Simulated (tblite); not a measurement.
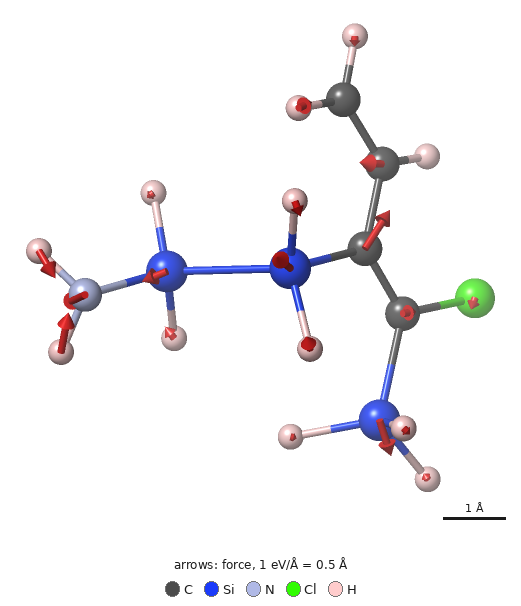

Starting geometry of C4H12ClNSi3 with the computed forces as red arrows. Style: ball-and-stick. Shown from a free direction.

The calculation used GFN2-xTB geometry optimisation, gas phase in tblite. 

What follows when this structure is relaxed?

Answer. It isn't relaxed: the largest force vector, on the N atom, is 1.77 eV/Å. The final displacements follow the starting forces only in part (cosine between the two patterns 0.32). The atom that moves furthest after the best rigid fit is an H atom (1.08 Å). By element the largest moves are H 1.08 Å, Cl 0.34 Å, C 0.29 Å, Si 0.24 Å, N 0.10 Å. Among the contacts that change: Si–Si 3.139 → 3.508 Å, Si–Si 2.238 → 2.310 Å, C–Si 1.837 → 1.896 Å, N–Si 1.776 → 1.724 Å. Bond angles that change, for instance: Si–N–H 106.0° → 119.5°, Si–N–H 108.0° → 119.2°, N–Si–H 112.2° → 102.8°. Among other motions, groups turn about C–C by about 25°. After 139 geometry steps the energy has fallen by 17.7 kcal/mol.

Cost: the GFN2-xTB geometry optimisation behind this (21 atoms in its input) took 1.9 s on one thread of Arm Neoverse V1, with a peak memory of 0.18 GiB. The host was shared with other jobs, which can slow a run.
